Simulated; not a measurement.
# States across Ru/BeO/Pt

The density of states of Ru/BeO/Pt, layer by layer along the current (PBE). Dotted lines bound the barrier, the dashed one is the Fermi level; the scale's end colour stands for higher values too. The parts are Ru hcp (0001), BeO wurtzite (0001) and Pt fcc (111). To fit on one net, parts of the stack are strained in the plane by up to 3.5 %. Spin–orbit coupling is left out. The stack stands between vacuum, so its outermost layers are free surfaces. The barrier is polar; its O face lies on the left electrode.

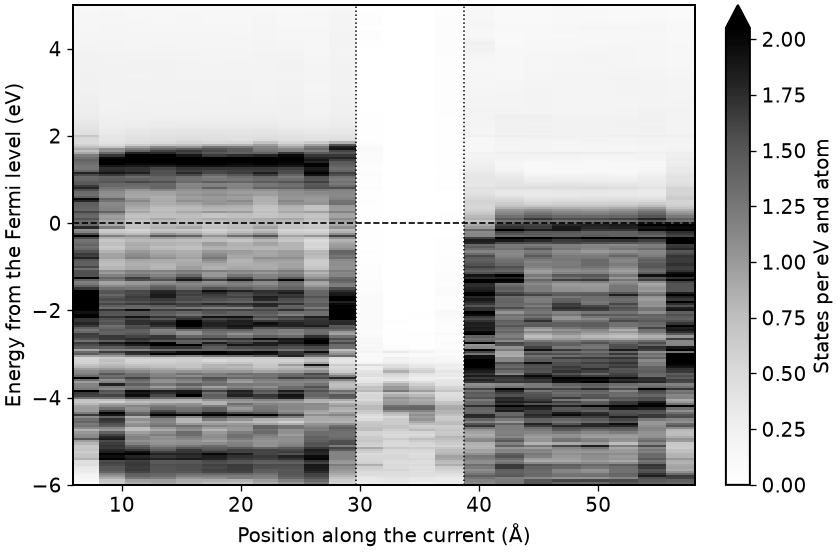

Within 0.15 eV of the Fermi level the layers inside the left electrode have 0.69 to 0.99 states per eV and atom and those inside the right one about 1.6; the barrier's first layer has 0.023 (Be/O), its last one 0.016 (Be/O), and those between them 0.00055 to 0.0011. States of a metal reach a little way into an insulator beside it; here few of them are left in the middle.

Values given without a source come from calculations.

Run time: 2.4 min on 4 threads of Arm Neoverse V2, shared host (SCF, transmission and DOS, PBE, Be4Ru11Pt8O4, 27 atoms, k-mesh 12×12×1, cutoff 420 eV).
